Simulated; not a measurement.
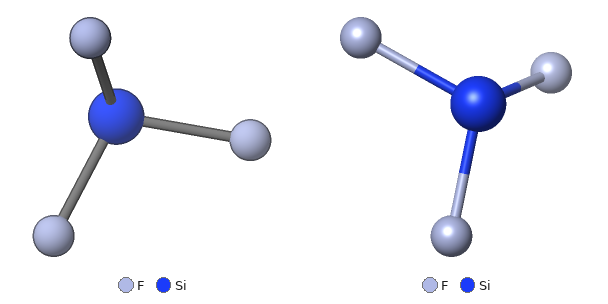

Figure made from data computed with an electronic-structure code.

Two views of one molecule.

State: neutral, doublet.

Identify the structure.

Formula SiF3. The point group is C3v. It is an open-shell species. Coordination: 1 Si trigonal pyramidal.

Cost: the run behind this (4 atoms in its input) took 20 s of wall time on 2 threads of Arm Neoverse V1. The host was shared with other jobs. The program was a development build.
